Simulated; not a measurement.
## Al in Pccm, a phase reached by a soft mode: following an unstable mode

Which phase does Al in Pccm, a phase reached by a soft mode fall into along its unstable mode, and how much energy does it gain?

Calculated with an electronic-structure code; DFT PBEsol, scalar-relativistic, plane waves, PAW; PAW set soft_1.

**1. The structure**

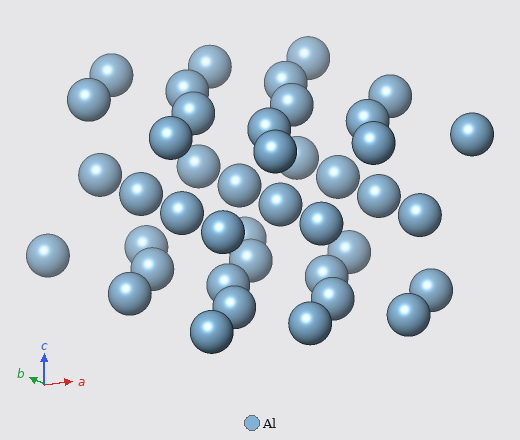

The starting structure, seen slightly off an axis (aluminium light blue). 3×2×1 cells are drawn. Some periodic images of atoms are drawn too.

The cell holds 6 atoms: 6 Al. Cell: a = 2.719 Å, b = 5.244 Å, c = 31.880 Å, α = 90.0°, β = 90.0°, γ = 90.0°. It derives from Al. Vacuum lies along c.

**2. Linear response at the zone centre**

This phase was reached earlier by freezing in an unstable mode of a structure of higher symmetry and relaxing. Its zone-centre modes can show that it is still unstable.

input.yaml reads:

```yaml
crystal:
  lattice:
    - [1.9228979708, 1.9228979708, 0.0]
    - [-3.7081466103, 3.7081466103, 0.0]
    - [0.0, 0.0, 31.8800272]
  atoms:
    - { symbol: Al, position: [-0.1776454265, 0.5, 0.1962340462] }
    - { symbol: Al, position: [0.1776454265, 0.0, 0.1962340462] }
    - { symbol: Al, position: [0.5, 0.25, 0.2672519677] }
    - { symbol: Al, position: [0.5, 0.75, 0.2672519677] }
    - { symbol: Al, position: [0.1776454265, 0.5, 0.3382698892] }
    - { symbol: Al, position: [-0.1776454265, 0.0, 0.3382698892] }
  periodic: [true, true, false]
kpoints:
  mp_grid: { grid: [14, 8, 1] }
hamiltonian:
  xc: pbesol
  pseudopotentials: { kind: paw, paw: { folder: soft_1 }, xc_functional: pbe }
scf:
  occupations: { method: methfessel_paxton, width: 0.2 }
output:
  eigenvalues: true
phonons:
  method: dfpt
```

Launch:

```sh
> dft run input.yaml --threads 4 --pin off --max-ram 16384MiB --backend cpu --events-out ev --progress --plain --runs-dir out
```

Numbers of over 12 decimals in the logs are rounded to 6 here.

The log of the run:

```text
Warning: crystal.symmetry: narrowed to the stabiliser of the run's FFT grids — unitary ops 8 → 4. A phonons.method: dfpt run fills in the rows of the dynamical matrix that it does not solve by its symmetry operations, which is exact only for operations that map its FFT grids onto themselves: filled in by any other, the frequencies could depend on the order in which like atoms are typed, or, by more than the grids' own error, on where the crystal sits among the grids' points. Excluded: 4 operations. The run can therefore solve more perturbations, solve them on more k-points, or both, and cost more. [rest of the remark cut]
Engine: dft, aarch64-unknown-linux-gnu
Pseudopotentials: kind: paw
Pseudopotential: Al, paw, valence charge 3, recommended cutoff 420 eV (normal), soft_1/Al.paw
Functional definition: PBEsol
  exchange = pbesol_x
  correlation = pbesol_c
Crystal: 6 atoms, lattice volume = 454.634 Å³
Basis set: ecut = 420 eV, 8931 PW (Γ), exchange–correlation on 40×72×432 points (8 copies of the dense FFT grid, shifted against one another)
Bands: 15, of which v1, the nominal top of the filled ones, is band 9 counted from 1 (8 counted from 0)
Symmetry: 8 space group operations
k-points: 58 of 112 (irreducible under 1 space group operation, time reversal used)
Non-local potential: Al, projectors of the file, l = 0: 2, l = 1: 2, l = 2: 1
PAW form: soft (Blöchl's): semilocal exchange-correlation on the pseudo side does not see the compensation charge
PAW frozen core: Al, regenerated for the run's functional, and the local potential with it (the file was generated under x = pbe(κ = 0.804, μ = 0.219515), c = pbe(β = 0.066725))
PAW one-centre angular grid: Al, 110 points (default); XC on 64 Gauss nodes
Initial density: superposition of atomic densities (neutral atoms: chi_scale 0, normalization atom)
Initial wavefunctions: pseudopotential atomic-orbital guess
Functional: x = pbesol(κ = 0.804, μ = 0.123457), c = pbesol(β = 0.046)
SCF iter   1: F=—  HF=-3146.511939 eV  |F-HF|=—  |Δ(HF+E_count)|=         —  Δρ=1.43e-2  dr2=6.71e0  ethr=3.10e-3  ⟨swp⟩=11.4  Hψ=8794  notcnv=0
preconditioner: auto → LDOS  [metal: Δε(μ)=0.083 eV  Ē_g=6.477 eV  σ=0.200 eV  W_gap=0.33  n_scr=38 (ndim 8)  ℏωp=7.4 eV  f_vac=0.667  D(μ)=1.86/eV (n_scr^D=8)  β→1.0]
SCF iter   2: F=—  HF=-3145.881643 eV  |F-HF|=—  |Δ(HF+E_count)|=   6.30e-1  S|Δr|=    0.00e0  Δρ=1.04e-2  dr2=4.66e0  ethr=3.10e-3  ⟨swp⟩=4.6  Hψ=2823  notcnv=0  defer=41
SCF iter   3: F=—  HF=-3145.271082 eV  |F-HF|=—  |Δ(HF+E_count)|=   6.11e-1  S|Δr|=    0.00e0  Δρ=1.45e-3  dr2=3.32e-2  ethr=3.10e-3  ⟨swp⟩=4.3  Hψ=2565  notcnv=0  defer=26
SCF iter   4: F=—  HF=-3145.266687 eV  |F-HF|=—  |Δ(HF+E_count)|=   4.40e-3  S|Δr|=    0.00e0  Δρ=2.11e-4  dr2=2.48e-4  ethr=1.85e-4  ⟨swp⟩=2.7  Hψ=1558  notcnv=0  defer=26
SCF iter   5: F=—  HF=-3145.266820 eV  |F-HF|=—  |Δ(HF+E_count)|=   1.33e-4  S|Δr|=    0.00e0  Δρ=4.64e-5  dr2=1.00e-5  ethr=1.38e-6  ⟨swp⟩=3.3  Hψ=1952  notcnv=0  defer=27
SCF iter   6: F=—  HF=-3145.266831 eV  |F-HF|=—  |Δ(HF+E_count)|=   1.09e-5  S|Δr|=    0.00e0  Δρ=7.23e-6  dr2=5.70e-7  ethr=5.56e-8  ⟨swp⟩=3.2  Hψ=1762  notcnv=0  defer=27
SCF iter   7: F=—  HF=-3145.266849 eV  |F-HF|=—  |Δ(HF+E_count)|=   1.87e-5  S|Δr|=    0.00e0  Δρ=1.34e-6  dr2=1.03e-8  ethr=3.17e-9  ⟨swp⟩=2.9  Hψ=1709  notcnv=0  defer=27
SCF iter   8: F=—  HF=-3145.266849 eV  |F-HF|=—  |Δ(HF+E_count)|=   5.80e-8  S|Δr|=    0.00e0  Δρ=1.59e-7  dr2=2.36e-10  ethr=5.70e-11  ⟨swp⟩=3.4  Hψ=1896  notcnv=0  defer=27
SCF iter   9: F=-3145.266849 eV  HF=-3145.266849 eV  |F-HF|=2.82e-10  |Δ(HF+E_count)|=   2.98e-9  S|Δr|=    0.00e0  Δρ=2.47e-8  dr2=8.46e-12  ethr=1.00e-12  ⟨swp⟩=19.8  Hψ=9353  notcnv=0
SCF 1 converged in 9 iterations: F = -3145.266849 eV  dr2 = 8.46e-12
  greatest PAW one-centre occupation: 0.474 electrons in one spin orbital (limit 2), on the Al atom at site 5 (counted from 0), in its partial waves of l = 0
DFPT response loops at Γ: preconditioner auto → none (partly filled bands, converged f_vac=0.689); β = 0.50; Broyden in place of MSR1
SCF converged after 9 iterations
Stability not checked: this state was not tested for a lower state beside it, because cold or Methfessel-Paxton smearing, or corrected tetrahedra, fill the levels in a way that the test cannot read (fill_not_monotonic; see scf.lower_state_search)
Free energy (F): -3145.266849 eV
Harris-Foulkes:  -3145.266849 eV  (|F-HF|=2.82e-10)
Internal energy: -3145.268630 eV  (E = F + TS)
E sigma→0 (E₀):  -3145.267295 eV
Entropy (-TS):   0.001781 eV (0.297 meV/atom)
Fermi energy:    -4.072931 eV
Step filling:    the computed levels leave a gap of 0.0000 eV = 0.0 smearing widths at the electron count; against every level under it full and every level over it empty, smearing changes F+E_penalty+E_count by -0.470 meV and its σ→0 estimate by -0.915 meV
--- Per-component energies (eV) ---
  E_band       = -146.981036
  E_kinetic    = 129.883281
  E_local      = -11708.386677  (includes V_loc(G=0)·N_el)
  E_nonlocal   = 62.357995
  E_hartree    = 5780.616333
  E_xc         = -220.695198
  E_vxc        = -171.066304  (∫ρ·V_xc dr)
  E_paw        = -2740.553871  (= ΣΔE_a)
  E_vpaw       = -21.001771  (= ΣTr[D̂ρ^β])
  E_aug_tail   = -0.000014  (compensation charges beyond the density's cutoff)
  E_ewald      = 5551.394687
  E_core_change = 0.114834  (= ΣΔE_core)
  E_smearing   = 0.001781  (= −TS)
  E_closure    = -0.000000  (closes the sum)
  Σ components = -3145.266849   (vs F -3145.266849, Δ=0.00e0)
--- Band table (eV; the first three rows and the last of 58) ---
  k-point 0: bands = [... 5 lower, -7.7957, -7.5387, -6.9957, -5.0776, -4.6841, -3.3824, -2.3160, -1.5612 (-1.5612°), ... 2 higher]
  k-point 1: bands = [... 5 lower, -8.0500, -6.9169, -6.3048, -6.0699, -3.5427, -3.3039, -3.1707, -0.8347 (-0.8357°), ... 2 higher]
  k-point 2: bands = [... 5 lower, -7.2128, -6.6806, -6.4400, -4.8171, -4.1568, -3.0718, -2.1111, -0.5921 (-0.5931°), ... 2 higher]
  k-point 57: bands = [... 5 lower, -6.9649, -6.6146, -6.6146, -4.0612, -4.0612, -3.8553, -3.8553, -1.0985, ... 2 higher]
  ° read free of the cell's end (the report's vacuum.weakly_bound_levels)
--- Phonons (Γ-DFPT): 7 representative perturbations + reference, on 58 of 112 k-points (Σ response iterations 23) ---
  ASR residual: 8.644e-5 → 0.000e0 eV/Å²; symmetrization residual: 6.409e-6 eV/Å²
  The last average, over the group as it would stand without the narrowing to the FFT grids, took up to 2.523e-5 eV/Å² of the zone centre's force constants
  ASR residual per site (eV/Å²): 8.64e-5 8.64e-5 3.31e-5 3.31e-5 5.71e-6 5.71e-6
  Γ frequencies (cm⁻¹): -89.80 -18.97 0.00 0.00 0.00 29.05 74.66 92.73 110.60 152.16 174.99 181.43 203.15 205.97 257.55 291.06 304.07 398.83
  non-analytic LO–TO correction: not included (Born effective charges unavailable; polar crystals: no LO–TO splitting at Γ)
```

Elapsed: 58 s, on 4 threads of Arm Neoverse V2, shared host; peak memory 1.8 GiB; 3.5 min of CPU time.

Reading the cycles: dr2 is the Hartree energy of the density residual (eV), the measure of convergence; HF is the Harris–Foulkes estimate of the energy, which meets the free energy F at convergence.

This step gave:

```yaml
gap_on_the_k_mesh: 0 eV
sum_rule_residual_before_enforcement: 8.64e-5 eV/Å²
point_group: mmm
area_per_atom: 2.377 Å²
highest_optical_mode_at_the_zone_centre_no_lo_to_term: 398.8 cm⁻¹
lowest_optical_zone_centre_mode: -89.8 cm⁻¹
```

Patterns of degenerate modes are one choice out of their space. Modes at Γ (negative means imaginary):

| mode | frequency (cm⁻¹) | symmetry |
| --- | --- | --- |
| 1 | -89.8 | B3g |
| 2 | -19.0 | B3u |
| 3 | 0.0 | acoustic |
| 4 | 0.0 | acoustic |
| 5 | 0.0 | acoustic |
| 6 | 29.1 | B1g |
| 7 | 74.7 | B2u |
| 8 | 92.7 | Ag |
| 9 | 110.6 | B3g |
| 10 | 152.2 | B1u |
| 11 | 175.0 | B1g |
| 12 | 181.4 | B2g |
| 13 | 203.2 | Ag |
| 14 | 206.0 | B3u |
| 15 | 257.6 | Au |
| 16 | 291.1 | B2g |
| 17 | 304.1 | B2u |
| 18 | 398.8 | B1g |

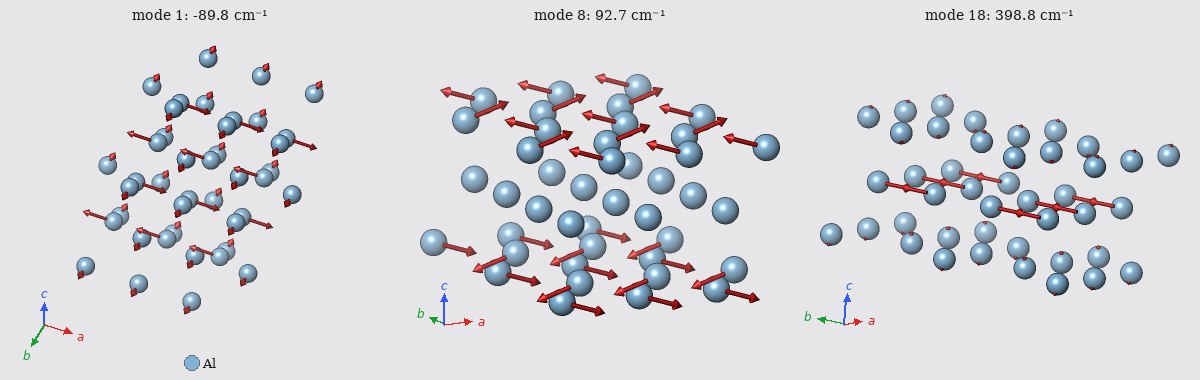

Displacement patterns of modes 1, 8 and 18 at Γ; arrows are exaggerated. 3×2×1 cells are drawn. Some periodic images of atoms are drawn too.

Before it was imposed, the acoustic sum rule was missed by 8.6e-5 eV/Å². Small misses are needed for a sound result but don't prove that mesh and cutoff are converged. The lowest optical mode is imaginary, 89.8i cm⁻¹, so the energy falls along it.

**3. The mode frozen in, largest atomic shift 0 Å**

The mode followed lies at Γ with frequency 89.8i cm⁻¹, the softest among the wavevectors solved. At small amplitude the distorted cell has space group no. 13 by a symmetry search on the positions. The undistorted cell that holds it gives the zero of energy on the same k mesh.

input.yaml, the sections that differ from step 2:

```yaml
crystal:
  lattice:
    - [1.9228979708, 1.9228979708, 0.0]
    - [-3.7081466103, 3.7081466103, 0.0]
    - [0.0, 0.0, 31.8800272]
  atoms:
    - { symbol: Al, position: [0.8223545735, 0.5, 0.1962340462] }
    - { symbol: Al, position: [0.1776454265, 0.0, 0.1962340462] }
    - { symbol: Al, position: [0.5, 0.25, 0.2672519677] }
    - { symbol: Al, position: [0.5, 0.75, 0.2672519677] }
    - { symbol: Al, position: [0.1776454265, 0.5, 0.3382698892] }
    - { symbol: Al, position: [0.8223545735, 0.0, 0.3382698892] }
  periodic: [true, true, false]
output:
  forces: true
  stress: true
  eigenvalues: true
# kpoints, hamiltonian, scf: as in step 2
# phonons: removed
```

The log of the run:

```text
[...]
Crystal: 6 atoms, lattice volume = 454.634 Å³
Basis set: ecut = 420 eV, 8931 PW (Γ), exchange–correlation on 40×72×432 points (8 copies of the dense FFT grid, shifted against one another)
Bands: 15, of which v1, the nominal top of the filled ones, is band 9 counted from 1 (8 counted from 0)
Symmetry: 8 space group operations
[...]
k-points: 40 of 112
[...]
k-point 1: bands = [... 5 lower, -8.0502, -6.9171, -6.3050, -6.0701, -3.5429, -3.3041, -3.1709, -0.8347 (-0.8357°), ... 2 higher]
  k-point 2: bands = [... 5 lower, -7.2130, -6.6808, -6.4402, -4.8173, -4.1570, -3.0720, -2.1113, -0.5921 (-0.5931°), ... 2 higher]
  k-point 39: bands = [... 5 lower, -6.9651, -6.6148, -6.6148, -4.0614, -4.0614, -3.8555, -3.8555, -1.0987, ... 2 higher]
  ° read free of the cell's end (the report's vacuum.weakly_bound_levels)
[key lines of the parts left out:]
SCF converged after 7 iterations
Free energy (F): -3145.266849 eV
Fermi energy:    -4.073123 eV
P = ½ c Tr σ = -0.0006 N/m
```

Elapsed: 4.9 s, on 4 threads; peak memory 0.79 GiB; 18 s of CPU time.

Numbers from this step:

```
energy from the undistorted cell : 0 meV/atom
```

**4. The mode frozen in, largest atomic shift 0.6 Å**

The atoms are moved along the unstable eigenvector, the largest shift by 0.6 Å, with the cell fixed.

input.yaml, the sections that differ from step 3:

```yaml
crystal:
  lattice:
    - [1.9228979708, 1.9228979708, 0.0]
    - [-3.7081466103, 3.7081466103, 0.0]
    - [0.0, 0.0, 31.8800272]
  atoms:
    - { symbol: Al, position: [0.8223545735, 0.4515041288, 0.1962340462] }
    - { symbol: Al, position: [0.1776454265, -0.0484958712, 0.1962340462] }
    - { symbol: Al, position: [0.2793621528, 0.25, 0.2672519677] }
    - { symbol: Al, position: [0.7206378472, 0.75, 0.2672519677] }
    - { symbol: Al, position: [0.1776454265, 0.5484958712, 0.3382698892] }
    - { symbol: Al, position: [0.8223545735, 0.0484958712, 0.3382698892] }
  periodic: [true, true, false]
# kpoints, hamiltonian, scf, output: as in step 3
```

The log of the run:

```text
[...]
Crystal: 6 atoms, lattice volume = 454.634 Å³
Basis set: ecut = 420 eV, 8931 PW (Γ), exchange–correlation on 40×72×432 points (8 copies of the dense FFT grid, shifted against one another)
Bands: 15, of which v1, the nominal top of the filled ones, is band 9 counted from 1 (8 counted from 0)
Symmetry: 4 space group operations
[...]
k-points: 40 of 112
[...]
k-point 1: bands = [... 5 lower, -8.0081, -6.9070, -6.2929, -6.0356, -3.5899, -3.2965, -3.0492, -0.8265 (-0.8275°), ... 2 higher]
  k-point 2: bands = [... 5 lower, -7.1615, -6.6713, -6.4458, -4.7998, -4.1261, -3.0643, -2.0457, -0.5884 (-0.5894°), ... 2 higher]
  k-point 39: bands = [... 5 lower, -7.0159, -6.4883, -6.4883, -4.0711, -4.0711, -3.6990, -3.6990, -1.3206, ... 2 higher]
  ° read free of the cell's end (the report's vacuum.weakly_bound_levels)
[key lines of the parts left out:]
SCF converged after 7 iterations
Free energy (F): -3145.412808 eV
Fermi energy:    -4.077604 eV
P = ½ c Tr σ = -1.6107 N/m
```

Wall time 5 s (4 threads); peak memory 0.79 GiB.

This step gave:

* energy from the undistorted cell: -24.31 meV/atom

The energy, extrapolated to zero smearing, is -24.31 meV/atom against the undistorted cell.

**5. Energy along the mode, all amplitudes (two of the runs are shown above)**

An imaginary frequency means negative curvature, so the energy should fall and then rise again as anharmonic terms take over.

This step gave:

```
depth at the lowest point sampled  : 24.31 meV/atom
largest atomic shift at that point : 0.6 Å
```

Table of energy from the parent by largest atomic shift:

| largest atomic shift (Å) | energy from the parent (meV/atom) |
| --- | --- |
| 0.000 | 0 |
| 0.040 | -0.284 |
| 0.080 | -1.12 |
| 0.140 | -3.33 |
| 0.220 | -7.64 |
| 0.320 | -14.2 |
| 0.450 | -21.9 |
| 0.600 | -24.3 |

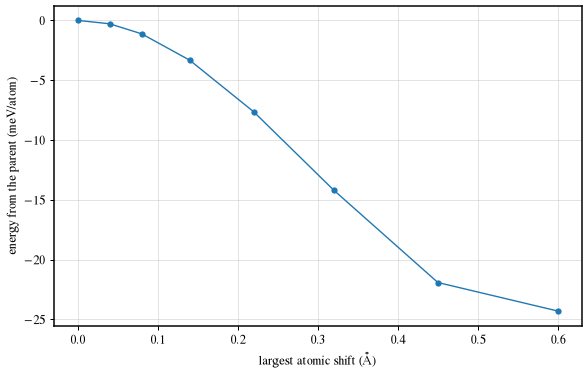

Energy from the parent, plotted against largest atomic shift.

Displacement at unit largest shift by atom:

| atom | x (Å) | y (Å) | z (Å) | size |
| --- | --- | --- | --- | --- |
| Al1 | 0.300 | -0.300 | 0.000 | 0.424 |
| Al2 | 0.300 | -0.300 | 0.000 | 0.424 |
| Al3 | -0.707 | -0.707 | 0.000 | 1.000 |
| Al4 | 0.707 | 0.707 | 0.000 | 1.000 |
| Al5 | -0.300 | 0.300 | 0.000 | 0.424 |
| Al6 | -0.300 | 0.300 | 0.000 | 0.424 |

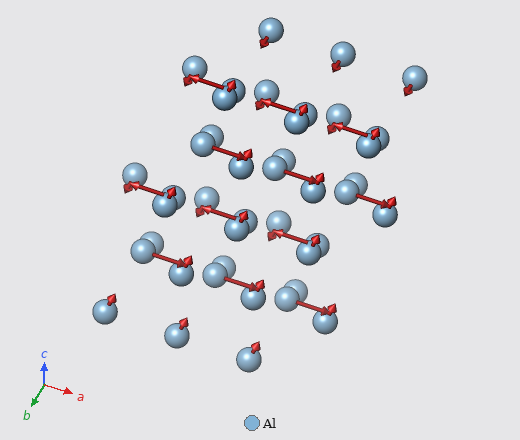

Displacement at unit largest shift as arrows, the longest 1.000 Å. 3×2×1 cells are drawn. Some periodic images of atoms are drawn too.

The lowest of the steps tried is the last one, at 0.6 Å, 24.3 meV/atom below the parent; the bottom of the well need not coincide with a step.

(Part 1 of 3 ends here.)

[Logs are printed without paths, hosts, clocks, repeated set-up lines and the standing remarks that a program may print on its own settings, such as how far it seeks lower states.]

[Hosts, paths, dates, database ids (printed as entryN), source tags and the programs' standing remarks are cut or masked in the printed files.]
